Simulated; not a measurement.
# Energy cuts through the bands of the MXene Nb₂C

The MXene sheet Nb₂C, without end groups, relaxed in the plane (a = 3.118 Å in the plane for the 1 × 1 cell; the run's own cell, to which the k-points belong, is 2 × 2). On the left, the states along lines of the zone; on the right, cuts at fixed wave vector, each scaled to its own maximum. Computed with PBE (a plane-wave cutoff of 420 eV and 6 × 6 × 1 k-points). Zero is the Fermi level.

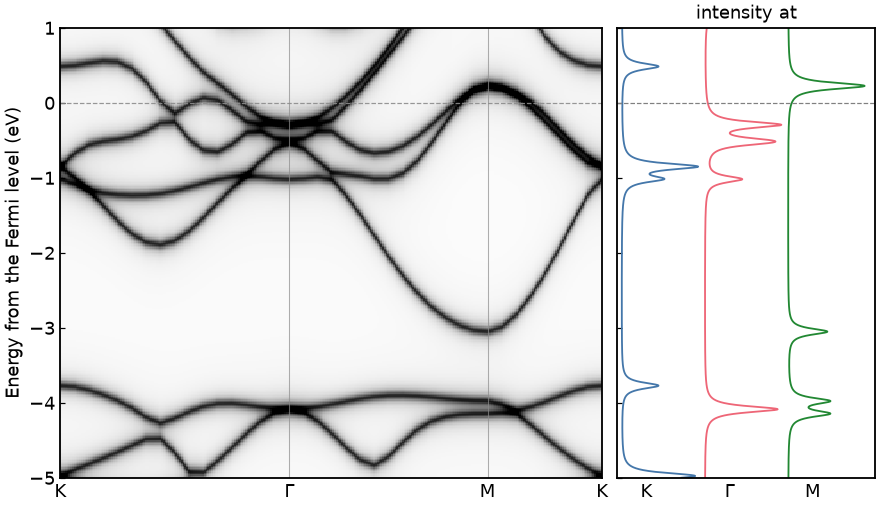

Bands cross the Fermi level on this path, so the sheet is a metal in this calculation. The curve at M has its uppermost filled peaks at −3.05 and −3.98 eV.

For this picture levels are drawn 100 meV wide (full width at half height), and joined by number between the computed points, so a crossing can look like a narrow gap; dark means much weight. Kohn–Sham levels stand in for the energies that photoemission would measure, and matrix elements, which fade or hide some bands in a real spectrum, are left out. Photoemission itself sees only the part below zero. Spin–orbit coupling is left out.

Cost of the run (SCF, states at listed k-points and DOS, PBE, Nb2C, 12 atoms, k-mesh 6×6×1, cutoff 420 eV): 27 s of wall time on 4 threads of Arm Neoverse V1, shared host.
